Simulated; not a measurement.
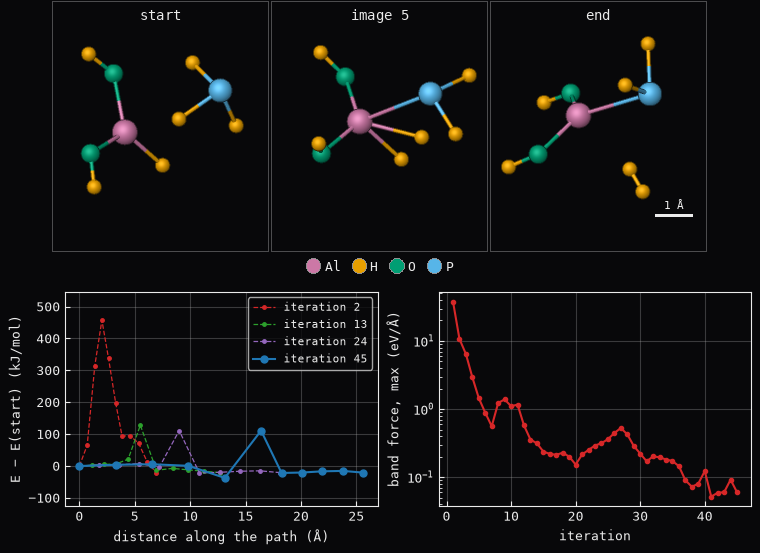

NEB run on AlPH6O2, made up at the start of AlH3O2 and PH3. Images are numbered from 0 (start) to 10 (end). The plot follows the band through its iterations. A ball-and-stick model, seen at a tilt.

Level of theory: RKS PBE0-D4/6-31G*. Run with 9 movable images; climbing image; force threshold 0.03 eV/Å; iteration limit 45; starting path through a guess of the saddle point.

Judge this run.

Answer. The result isn't final. The band hadn't converged when the run stopped after 45 iterations. The largest component of the band force went from 38 to 0.06 eV/Å. The barrier read from it is provisional, though the highest image hardly moved in the last two iterations. The first iteration put the highest image at 1556.5 kJ/mol. Relative to the start the highest point is image 5 at +111.1 kJ/mol and the end lies at −20.7 kJ/mol, but the profile dips to −37.3 kJ/mol at image 4 on the way, so there may be more than one step; on an unconverged band the side maxima are provisional.

Limits of the set-up: the start holds two separate molecules, 2.7 Å apart at their closest, whose relative position is a soft coordinate.

The run took 25 min on 1 thread of Arm Neoverse V1 (shared host), peak memory 0.17 GiB.
